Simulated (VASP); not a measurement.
## Janus WSSe monolayer and its bilayer

What are the lattice, gap and band positions of Janus WSSe monolayer, and what does a second sheet change?

Program: VASP 6.6.1. Level of theory: PBE with D3(BJ), no spin polarisation; plane waves and PAW (W, S, Se), in the first sound run; inputs show where later runs differ. Results are calculated unless marked as measured.

### 1. The starting structure

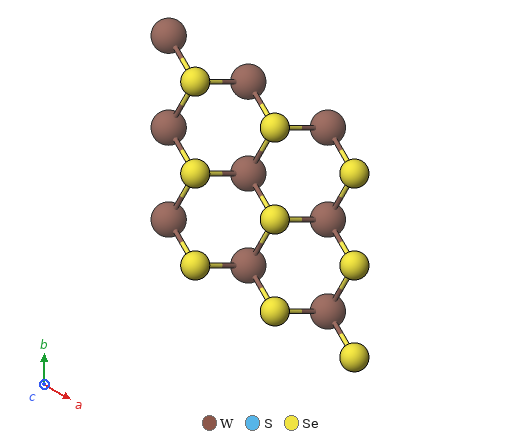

The cell as given, from above (tungsten brown, sulfur blue, selenium yellow). 3×3×1 cells are drawn. S lies hidden behind other atoms in this view.

The cell holds 3 atoms: 1 W, 1 S and 1 Se. Cell: a = 3.250 Å, b = 3.250 Å, c = 22.000 Å, α = 90.0°, β = 90.0°, γ = 120.0°. Vacuum lies along c.

Coordinates:

```xyz
3
Lattice="3.2500 0.0000 0.0000 -1.6250 2.8146 0.0000 0.0000 0.0000 22.0000" Properties=species:S:1:pos:R:3
W     0.0000    1.8764   11.0000
S     1.6250    0.9382    9.3800
Se    1.6250    0.9382   12.6200
```

### 2. Relaxing the monolayer

The sheet's cell relaxes in its plane with the atoms, while the vacuum is kept.

Input file INCAR:

```
SYSTEM = WSeS
PREC = Normal
ENCUT = 350
EDIFF = 1E-06
NELM = 120
ISMEAR = 0
SIGMA = 0.03
LREAL = .FALSE.
ALGO = Normal
GGA = PE
IVDW = 12
NBANDS = 15
LASPH = .TRUE.
LORBIT = 11
LWAVE = .FALSE.
LCHARG = .FALSE.
KPAR = 4
IBRION = 2
NSW = 50
ISIF = 3
EDIFFG = -0.015
POTIM = 0.4
IDIPOL = 3
LDIPOL = .TRUE.
DIPOL = 0.5 0.5 0.5
LATTICE_CONSTRAINTS = .TRUE. .TRUE. .FALSE.
```

Input file POSCAR:

```
WSeS
1.0
    3.2500000000      0.0000000000      0.0000000000
   -1.6250000000      2.8145825623      0.0000000000
    0.0000000000      0.0000000000     22.0000000000
W S Se
1 1 1
Direct
    0.3333333333      0.6666666667      0.5000000000
    0.6666666667      0.3333333333      0.4263636364
    0.6666666667      0.3333333333      0.5736363636
```

Input file KPOINTS:

```
Automatic mesh
0
Gamma
12 12 1
0 0 0
```

Potentials, in the order of the species: W, S and Se (PBE family, release 64).

On the command line:

```
mpirun -np 4 vasp_std
```

What it wrote:

```text
[banner, memory and clock lines left out]
running    4 mpi-ranks, on    1 nodes
 distrk:  each k-point on    1 cores,    4 groups
 distr:  one band on    1 cores,    1 groups

 POSCAR found type information on POSCAR W S Se
 POSCAR found :  3 types and       3 ions
 LDA part: xc-table for (Slater+PW92), standard interpolation
 POSCAR, INCAR and KPOINTS ok, starting setup
 FFT: planning ... GRIDC
 FFT: planning ... GRID_SOFT
 FFT: planning ... GRID
 WAVECAR not read
 entering main loop
       N       E                     dE             d eps       ncg     rms          rms(c)
DAV:   1     0.109276490413E+03    0.10928E+03   -0.49721E+03   570   0.646E+02
DAV:   2    -0.112847198676E+02   -0.12056E+03   -0.11172E+03   925   0.153E+02
DAV:   3    -0.236080838287E+02   -0.12323E+02   -0.12210E+02   815   0.602E+01
DAV:   4    -0.238186016878E+02   -0.21052E+00   -0.20992E+00   696   0.975E+00
DAV:   5    -0.238238599031E+02   -0.52582E-02   -0.52566E-02   817   0.142E+00    0.246E+01
DAV:   6    -0.227750146864E+02    0.10488E+01   -0.29733E+00   875   0.129E+01    0.102E+01
DAV:   7    -0.226527375699E+02    0.12228E+00   -0.13053E+00   724   0.892E+00    0.581E+00
DAV:   8    -0.225482873527E+02    0.10445E+00   -0.18485E-01   766   0.397E+00    0.499E-01
DAV:   9    -0.225482543477E+02    0.33005E-04   -0.35006E-02   766   0.128E+00    0.344E-01
DAV:  10    -0.225470806263E+02    0.11737E-02   -0.30189E-03   787   0.370E-01    0.159E-01
DAV:  11    -0.225468214977E+02    0.25913E-03   -0.31628E-04   795   0.112E-01    0.108E-01
DAV:  12    -0.225465594109E+02    0.26209E-03   -0.22293E-04   773   0.769E-02    0.308E-02
DAV:  13    -0.225465807385E+02   -0.21328E-04   -0.47158E-05   766   0.362E-02    0.251E-02
DAV:  14    -0.225467475738E+02   -0.16684E-03   -0.47362E-05   640   0.331E-02    0.925E-03
DAV:  15    -0.225468936329E+02   -0.14606E-03   -0.26931E-05   661   0.246E-02    0.703E-03
DAV:  16    -0.225470047964E+02   -0.11116E-03   -0.63521E-06   724   0.128E-02    0.420E-03
DAV:  17    -0.225470552639E+02   -0.50468E-04   -0.19867E-06   700   0.738E-03    0.165E-03
DAV:  18    -0.225470908636E+02   -0.35600E-04   -0.84560E-07   655   0.392E-03    0.240E-03
DAV:  19    -0.225471039494E+02   -0.13086E-04   -0.20264E-07   621   0.216E-03    0.110E-03
DAV:  20    -0.225471089841E+02   -0.50347E-05   -0.14190E-07   600   0.178E-03    0.720E-04
DAV:  21    -0.225471104020E+02   -0.14179E-05   -0.34155E-08   593   0.969E-04    0.464E-04
DAV:  22    -0.225471106783E+02   -0.27624E-06   -0.11153E-08   551   0.403E-04
   1 F= -.23504053E+02 E0= -.23504053E+02  d E =-.235041E+02
 curvature:   0.00 expect dE= 0.000E+00 dE for cont linesearch  0.000E+00
 trial: gam= 0.00000 g(F)=  0.413E+00 g(S)=  0.164E-01 ort = 0.000E+00 (trialstep = 0.100E+01)
 search vector abs. value=  0.429E+00
 bond charge predicted
       N       E                     dE             d eps       ncg     rms          rms(c)
DAV:   1    -0.225588105377E+02   -0.11700E-01   -0.35008E+01   570   0.329E+01    0.305E+00
DAV:   2    -0.225993688808E+02   -0.40558E-01   -0.73637E-01   794   0.584E+00    0.122E+00
DAV:   3    -0.225896337990E+02    0.97351E-02   -0.24123E-02   766   0.107E+00    0.488E-01
DAV:   4    -0.225866830302E+02    0.29508E-02   -0.53261E-03   759   0.456E-01    0.241E-01
DAV:   5    -0.225863498424E+02    0.33319E-03   -0.21030E-03   787   0.328E-01    0.143E-01
DAV:   6    -0.225862820760E+02    0.67766E-04   -0.24654E-04   766   0.123E-01    0.525E-02
DAV:   7    -0.225862770746E+02    0.50014E-05   -0.39767E-05   787   0.523E-02    0.180E-02
DAV:   8    -0.225862771744E+02   -0.99727E-07   -0.16757E-05   773   0.307E-02    0.122E-02
DAV:   9    -0.225862790717E+02   -0.18974E-05   -0.13207E-06   625   0.793E-03    0.817E-03
DAV:  10    -0.225862855193E+02   -0.64476E-05   -0.21745E-06   731   0.779E-03    0.365E-03
DAV:  11    -0.225862873425E+02   -0.18231E-05   -0.21670E-07   586   0.321E-03    0.139E-03
DAV:  12    -0.225862950992E+02   -0.77567E-05   -0.12201E-06   612   0.429E-03    0.235E-03
DAV:  13    -0.225862975048E+02   -0.24056E-05   -0.15568E-07   642   0.195E-03    0.134E-03
DAV:  14    -0.225862995073E+02   -0.20025E-05   -0.10160E-07   558   0.130E-03    0.862E-04
DAV:  15    -0.225863008655E+02   -0.13581E-05   -0.38184E-08   607   0.815E-04    0.510E-04
DAV:  16    -0.225863023872E+02   -0.15217E-05   -0.47463E-08   586   0.890E-04    0.506E-04
DAV:  17    -0.225863027463E+02   -0.35911E-06   -0.92119E-09   642   0.466E-04
   2 F= -.23562995E+02 E0= -.23562995E+02  d E =-.589411E-01
[...]
3 F= -.23629869E+02 E0= -.23629869E+02  d E =-.125816E+00
[...]
4 F= -.23631529E+02 E0= -.23631529E+02  d E =-.165986E-02
[...]
5 F= -.23631571E+02 E0= -.23631571E+02  d E =-.170183E-02
[...]
6 F= -.23632262E+02 E0= -.23632262E+02  d E =-.691051E-03
[...]
7 F= -.23632331E+02 E0= -.23632331E+02  d E =-.759811E-03
[...]
8 F= -.23632351E+02 E0= -.23632351E+02  d E =-.199667E-04
 trial-energy change:   -0.000020  1 .order   -0.000022   -0.000114    0.000069
 step:   0.6017(harm=  0.6017)  dis= 0.00089  next Energy=   -23.632366 (dE=-0.354E-04)
 bond charge predicted
       N       E                     dE             d eps       ncg     rms          rms(c)
DAV:   1    -0.226560893282E+02    0.43236E-04   -0.12370E-03   570   0.197E-01    0.123E-02
DAV:   2    -0.226560914575E+02   -0.21293E-05   -0.24469E-05   787   0.335E-02    0.667E-03
DAV:   3    -0.226560914194E+02    0.38093E-07   -0.49278E-07   586   0.473E-03
   9 F= -.23632365E+02 E0= -.23632365E+02  d E =-.341101E-04
 curvature:  -0.32 expect dE=-0.608E-06 dE for cont linesearch -0.155E-07
 trial: gam= 0.04884 g(F)=  0.150E-06 g(S)=  0.173E-05 ort =-0.246E-05 (trialstep = 0.894E+00)
 search vector abs. value=  0.194E-05
 reached required accuracy - stopping structural energy minimisation
```

It took 25 s on 4 MPI ranks of Intel Xeon 6975P-C (Granite Rapids), shared host; peak memory 0.84 GiB; 84 s of CPU time.

Lines that name or quote the potential files are left out of all logs, and their timing lines are given in words.

From OUTCAR (step 2):

```text
ion  position               nearest neighbor table
   1  0.333  0.667  0.500-   2 2.48   3 2.48   2 2.48   3 2.48   2 2.48   3 2.48
   2  0.667  0.333  0.426-   1 2.48   1 2.48   1 2.48
   3  0.667  0.333  0.574-   1 2.48   1 2.48   1 2.48

  LATTYP: Found a hexagonal cell.
 ALAT       =     3.2500000000
 C/A-ratio  =     6.7692307692

 Subroutine GETGRP returns: Found  6 space group operations
 (whereof  6 operations were pure point group operations)

The static configuration has the point symmetry C_3v.

 Found     19 irreducible k-points:

   k-points           NKPTS =     19   k-points in BZ     NKDIM =     19   number of bands    NBANDS=     15

   dimension x,y,z NGX =    16 NGY =   16 NGZ =  108
   dimension x,y,z NGXF=    32 NGYF=   32 NGZF=  216

   ENCUT  =  350.0 eV  25.72 Ry    5.07 a.u.   4.96  4.96 33.56*2*pi/ulx,y,z

   NELECT =      18.0000    total number of electrons

 k-points in reciprocal lattice and weights: Automatic mesh
   0.00000000  0.00000000  0.00000000       0.007
   0.08333333 -0.00000000  0.00000000       0.042
   0.16666667 -0.00000000  0.00000000       0.042
   0.25000000 -0.00000000  0.00000000       0.042
   0.33333333 -0.00000000  0.00000000       0.042
   0.41666667 -0.00000000  0.00000000       0.042
   0.50000000 -0.00000000  0.00000000       0.021
   0.08333333  0.08333333  0.00000000       0.042
   0.16666667  0.08333333  0.00000000       0.083
[...]
0.33333333  0.25000000  0.00000000       0.083
   0.33333333  0.33333333  0.00000000       0.014

 Edisp (eV)   -0.97622

 dipolmoment           0.000000      0.000000     -0.035583 electrons x Angstroem

 average (electrostatic) potential at core
       1 -47.9713       2 -93.7198       3 -60.5283

 E-fermi :  -2.0998

 k-point     1 :       0.0000    0.0000    0.0000
  band No.  band energies     occupation
    ...
      5      -4.9319      2.00000
      6      -4.6007      2.00000
      7      -3.4883      2.00000
      8      -3.4883      2.00000
      9      -2.4609      2.00000
     10       0.7085      0.00000
     11       0.7085      0.00000
     12       0.9614      0.00000
     13       0.9614      0.00000
     14       2.1363      0.00000
    ...

 k-point     2 :       0.0833   -0.0000    0.0000
  band No.  band energies     occupation
    ...
      5      -4.8479      2.00000
      6      -4.7352      2.00000
      7      -3.6433      2.00000
      8      -3.5263      2.00000
      9      -2.4934      2.00000
     10       0.5031      0.00000
     11       0.5923      0.00000
     12       0.7540      0.00000
     13       0.9843      0.00000
     14       2.3660      0.00000
    ...

 k-point     3 :       0.1667   -0.0000    0.0000
  band No.  band energies     occupation
    ...
      5      -5.2460      2.00000
      6      -4.6988      2.00000
      7      -3.9115      2.00000
      8      -3.7117      2.00000
      9      -2.7037      2.00000
     10      -0.0895      0.00000
     11       0.5054      0.00000
     12       0.5367      0.00000
     13       1.3908      0.00000
     14       2.8043      0.00000
    ...

 Edisp (eV)   -0.97627

  Total      -0.00820    -0.00820    -0.06394     0.00000     0.00000     0.00000
  in kB      -0.06672    -0.06672    -0.52013     0.00000     0.00000     0.00000
  external pressure =       -0.22 kB  Pullay stress =        0.00 kB

  energy-cutoff  :      350.00
  volume of cell :      196.96
      direct lattice vectors                 reciprocal lattice vectors
     3.215202730 -0.000000000  0.000000000     0.311022378  0.179568854  0.000000000
    -1.607601365  2.784447242  0.000000000     0.000000000  0.359137708  0.000000000
     0.000000000  0.000000000 22.000000000     0.000000000  0.000000000  0.045454545

 POSITION                                       TOTAL-FORCE (eV/Angst)
 -----------------------------------------------------------------------------------
     -0.00000      1.85630     10.94107        -0.000000      0.000000      0.001400
      1.60760      0.92815      9.39943         0.000000      0.000000     -0.001384
      1.60760      0.92815     12.65949        -0.000000      0.000000     -0.000016
 -----------------------------------------------------------------------------------
    total drift:                                0.000002      0.000003      0.000360

  FREE ENERGIE OF THE ION-ELECTRON SYSTEM (eV)
  ---------------------------------------------------
  free  energy   TOTEN  =       -23.6323647034 eV

  energy  without entropy=      -23.6323647034  energy(sigma->0) =      -23.63236470

 reached required accuracy - stopping structural energy minimisation

 vacuum level on the upper side and lower side of the slab         2.639         3.360

 total charge
# of ion       s       p       d       tot
------------------------------------------
    1        0.552   0.670   4.233   5.454
    2        1.357   2.356   0.000   3.713
    3        1.477   2.358   0.070   3.906
--------------------------------------------------
tot          3.386   5.385   4.303  13.073

[... 3 further parts left out ...]
```

This run has no spin polarisation, although W can carry a moment. The gap is read on the k-mesh alone, so it is an upper bound where the band edges lie off the mesh. The data set W keeps the semicore shell frozen, which is cheaper and a little less accurate. The run keeps the 6 symmetry operations of its start, so it cannot find a distortion of lower symmetry.

The steps of the relaxation:

```tsv
step	energy less that of the first step (eV)	largest force (eV/Å)	pressure (GPa)	volume (Å³)
1	0.0000	2.6691	-0.41	201.24
2	-0.0589	2.0405	0.30	197.13
3	-0.1258	0.0901	-0.17	198.85
4	-0.1275	0.1324	0.16	197.01
5	-0.1275	0.1266	0.12	197.26
6	-0.1282	0.0532	0.04	197.05
7	-0.1283	0.0441	-0.01	196.96
8	-0.1283	0.0274	-0.03	196.96
9	-0.1283	0.0014	-0.02	196.96
```

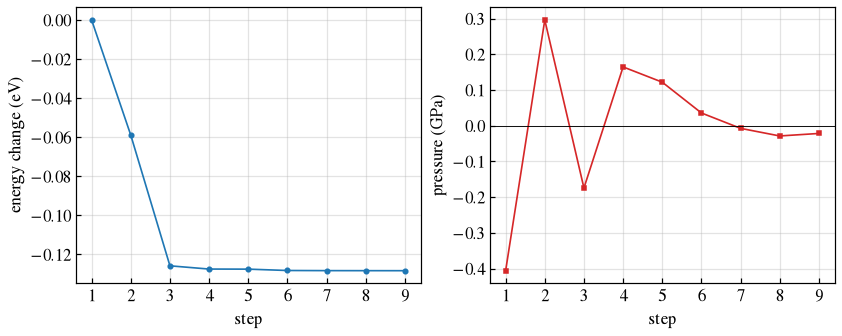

Energy and pressure along the relaxation.

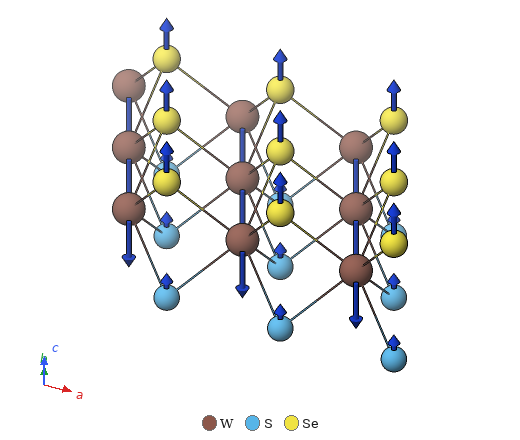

Displacements in the relaxation, exaggerated, measured against the changing cell; the longest in the cell stands for 0.06 Å. 3×3×1 cells are drawn.

```tsv
cell as run	before	after	change
a (Å)	3.250	3.215	-1.1 %
b (Å)	3.250	3.215	-1.1 %
```

The atoms that moved most (Å, along periodic axes as changes of fractional coordinates times the final cell, across vacuum about the mean position):

```tsv
atom	dx	dy	dz	length
W1	0.000	0.000	-0.059	0.059
Se3	0.000	0.000	0.039	0.039
S2	0.000	0.000	0.019	0.019
```

Final coordinates:

```xyz
3
Lattice="3.2152 0.0000 0.0000 -1.6076 2.7844 0.0000 0.0000 0.0000 22.0000" Properties=species:S:1:pos:R:3
W     0.0000    1.8563   10.9411
S     1.6076    0.9281    9.3994
Se    1.6076    0.9281   12.6595
```

Numbers from this step:

* electronic cycles: 76
* electrons: 18
* free energy (TOTEN): -23.63 eV
* Fermi energy: -2.100 eV
* metallic: no
* dipole moment: 0, 0, -0.03558 e·Å
* gap on the k-mesh: 1.787 eV
* least direct gap on the k-mesh: 1.822 eV

The run ended after 9 ionic steps, 0.128 eV below its first step, once forces and stress met EDIFFG = -0.015.

VASP counts the dipole in electrons times Å, so a positive number points the physical dipole along −c.

### 3. A second relaxation

The plane waves were chosen for the start cell, so the relaxation is repeated from its end.

Changes to INCAR since step 2:

```diff
@@ -18,3 +18,3 @@
 IBRION = 2
-NSW = 50
+NSW = 30
 ISIF = 3
```

Input file POSCAR:

```
WSeS
1.0
    3.2152027298      0.0000000000      0.0000000000
   -1.6076013649      2.7844472423      0.0000000000
    0.0000000000      0.0000000000     22.0000000000
W S Se
1 1 1
Direct
    0.3333333333      0.6666666667      0.4973215071
    0.6666666667      0.3333333333      0.4272469068
    0.6666666667      0.3333333333      0.5754315861
```

KPOINTS is that of step 2.

On the command line:

```
mpirun -np 4 vasp_std
```

What it wrote:

```text
[... set-up lines as in an earlier step ...]
 entering main loop
       N       E                     dE             d eps       ncg     rms          rms(c)
DAV:   1     0.111922369558E+03    0.11192E+03   -0.50092E+03   570   0.646E+02
DAV:   2    -0.112819860323E+02   -0.12320E+03   -0.11448E+03   918   0.157E+02
DAV:   3    -0.236790355697E+02   -0.12397E+02   -0.12297E+02   787   0.604E+01
DAV:   4    -0.238993042559E+02   -0.22027E+00   -0.21937E+00   724   0.995E+00
DAV:   5    -0.239050553172E+02   -0.57511E-02   -0.57487E-02   797   0.148E+00    0.254E+01
DAV:   6    -0.228710060479E+02    0.10340E+01   -0.28281E+00   904   0.124E+01    0.108E+01
DAV:   7    -0.227422123609E+02    0.12879E+00   -0.11849E+00   752   0.835E+00    0.570E+00
DAV:   8    -0.226581460794E+02    0.84066E-01   -0.18198E-01   724   0.371E+00    0.762E-01
DAV:   9    -0.226563867092E+02    0.17594E-02   -0.30050E-02   787   0.125E+00    0.319E-01
DAV:  10    -0.226545805217E+02    0.18062E-02   -0.57935E-03   787   0.542E-01    0.132E-01
DAV:  11    -0.226544222157E+02    0.15831E-03   -0.55868E-04   787   0.159E-01    0.133E-01
DAV:  12    -0.226543668702E+02    0.55346E-04   -0.11058E-04   759   0.608E-02    0.834E-02
DAV:  13    -0.226542172116E+02    0.14966E-03   -0.25568E-04   759   0.818E-02    0.243E-02
DAV:  14    -0.226543182626E+02   -0.10105E-03   -0.15299E-05   654   0.276E-02    0.182E-02
DAV:  15    -0.226545193140E+02   -0.20105E-03   -0.32478E-05   626   0.282E-02    0.147E-02
DAV:  16    -0.226546876364E+02   -0.16832E-03   -0.22636E-05   696   0.242E-02    0.751E-03
DAV:  17    -0.226547411792E+02   -0.53543E-04   -0.16568E-06   686   0.889E-03    0.569E-03
DAV:  18    -0.226548035605E+02   -0.62381E-04   -0.38278E-06   703   0.868E-03    0.324E-03
DAV:  19    -0.226548125439E+02   -0.89835E-05   -0.19765E-07   642   0.251E-03    0.159E-03
DAV:  20    -0.226548278387E+02   -0.15295E-04   -0.42961E-07   590   0.302E-03    0.766E-04
DAV:  21    -0.226548314731E+02   -0.36344E-05   -0.77563E-08   635   0.139E-03    0.746E-04
DAV:  22    -0.226548327558E+02   -0.12827E-05   -0.20138E-08   565   0.703E-04    0.370E-04
DAV:  23    -0.226548335822E+02   -0.82636E-06   -0.28007E-08   551   0.662E-04
   1 F= -.23631107E+02 E0= -.23631107E+02  d E =-.236311E+02
 curvature:   0.00 expect dE= 0.000E+00 dE for cont linesearch  0.000E+00
 trial: gam= 0.00000 g(F)=  0.132E-06 g(S)=  0.771E-05 ort = 0.000E+00 (trialstep = 0.100E+01)
 search vector abs. value=  0.784E-05
 reached required accuracy - stopping structural energy minimisation
```

Run time: 8 s. Hardware: 4 MPI ranks; peak memory 0.77 GiB; 22 s of CPU time.

OUTCAR, selected parts (step 3):

```text
  LATTYP: Found a hexagonal cell.
 ALAT       =     3.2152027298
 C/A-ratio  =     6.8424923244

The static configuration has the point symmetry C_3v.

 Found     19 irreducible k-points:

   ENCUT  =  350.0 eV  25.72 Ry    5.07 a.u.   4.90  4.90 33.56*2*pi/ulx,y,z

   NELECT =      18.0000    total number of electrons

 dipolmoment           0.000000      0.000000     -0.035607 electrons x Angstroem

 E-fermi :  -2.0994

 k-point     1 :       0.0000    0.0000    0.0000
  band No.  band energies     occupation
    ...
      5      -4.9317      2.00000
      6      -4.6005      2.00000
      7      -3.4880      2.00000
      8      -3.4880      2.00000
      9      -2.4607      2.00000
     10       0.7088      0.00000
     11       0.7088      0.00000
     12       0.9615      0.00000
     13       0.9615      0.00000
     14       2.1437      0.00000
    ...

 k-point     2 :       0.0833    0.0000    0.0000
  band No.  band energies     occupation
    ...
      5      -4.8477      2.00000
      6      -4.7350      2.00000
      7      -3.6431      2.00000
      8      -3.5260      2.00000
      9      -2.4933      2.00000
     10       0.5033      0.00000
     11       0.5926      0.00000
     12       0.7541      0.00000
     13       0.9845      0.00000
     14       2.3745      0.00000
    ...

 Edisp (eV)   -0.97627

  Total      -0.01731    -0.01731    -0.06774     0.00000    -0.00000     0.00000
  in kB      -0.14080    -0.14080    -0.55105     0.00000    -0.00000     0.00000
  external pressure =       -0.28 kB  Pullay stress =        0.00 kB

  energy-cutoff  :      350.00
  volume of cell :      196.96
      direct lattice vectors                 reciprocal lattice vectors
     3.215202730  0.000000000  0.000000000     0.311022378  0.179568854  0.000000000
    -1.607601365  2.784447242  0.000000000     0.000000000  0.359137708  0.000000000
     0.000000000  0.000000000 22.000000000     0.000000000  0.000000000  0.045454545

 POSITION                                       TOTAL-FORCE (eV/Angst)
 -----------------------------------------------------------------------------------
     -0.00000      1.85630     10.94107        -0.000000      0.000000      0.001240
      1.60760      0.92815      9.39943         0.000000      0.000000     -0.001364
      1.60760      0.92815     12.65949        -0.000000      0.000000      0.000125
 -----------------------------------------------------------------------------------
    total drift:                                0.000002      0.000003     -0.000423

  FREE ENERGIE OF THE ION-ELECTRON SYSTEM (eV)
  ---------------------------------------------------
  free  energy   TOTEN  =       -23.6311068662 eV

  energy  without entropy=      -23.6311068662  energy(sigma->0) =      -23.63110687

 vacuum level on the upper side and lower side of the slab         2.547         3.276

 total charge
# of ion       s       p       d       tot
------------------------------------------
    1        0.552   0.670   4.235   5.457
    2        1.357   2.357   0.000   3.713
    3        1.477   2.358   0.070   3.906
--------------------------------------------------
tot          3.385   5.385   4.305  13.076

[... 4 parts as in an earlier step ...]

[... 7 further parts left out ...]
```

Little changed from the start: no atom moved by 0.005 Å and no cell edge by 0.1 %.

This step gave:

```
electronic cycles : 23
Fermi energy      : -2.099 eV
dipole moment     : 0, 0, -0.03561 e·Å
gap on the k-mesh : 1.788 eV
```

The start already met the threshold, so nothing moved.

[end of part 1 of 5]

[Lines on the potential files, build, host, timing and source positions are cut from VASP's logs without a mark.]

[Logs are printed without paths, hosts, clocks, repeated set-up lines and the standing remarks that a program may print on its own settings, such as how far it seeks lower states.]

[Hosts, paths, dates, database ids (printed as entryN), source tags and the programs' standing remarks are cut or masked in the printed files.]

[Runs that stopped without an error message from VASP are left out.]

[In band tables of VASP the shares of atoms and orbitals are scaled to a sum of 1 inside the atoms' spheres.]
